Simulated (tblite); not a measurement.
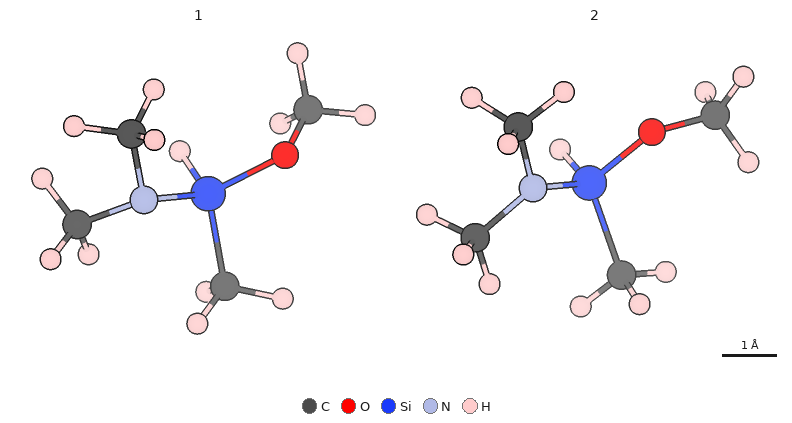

Two geometries of C$_{4}$H$_{13}$NOSi, drawn at one scale. One is the start of a relaxation, the other its converged end. A ball-and-stick model, seen at a tilt.

Level of theory: tblite, GFN2-xTB geometry optimisation, gas phase. 

Which of the two is the end point?

Structure 2 is the relaxed one. An H atom moves most after the best rigid fit: 1.15 Å. Largest moves by element: H 1.15 Å, O 0.74 Å, Si 0.47 Å, C 0.38 Å, N 0.38 Å. Among the contacts that change: N–Si 1.788 → 1.715 Å, O–Si 1.697 → 1.629 Å, C–H 1.124 → 1.086 Å, C–Si 1.864 → 1.899 Å. Bond angles that change, for instance: C–O–Si 108.8° → 126.4°, O–Si–N 113.1° → 101.6°, Si–N–C 108.5° → 120.1°. Groups turn about C–O by about 70°, C–Si by about 45°, O–Si by about 45°. The energy falls by 1.185 eV in 160 geometry steps.

The GFN2-xTB geometry optimisation behind this (20 atoms in its input) took 0.95 s on one thread of Arm Neoverse V2, with a peak memory of 0.18 GiB. The host was shared with other jobs.
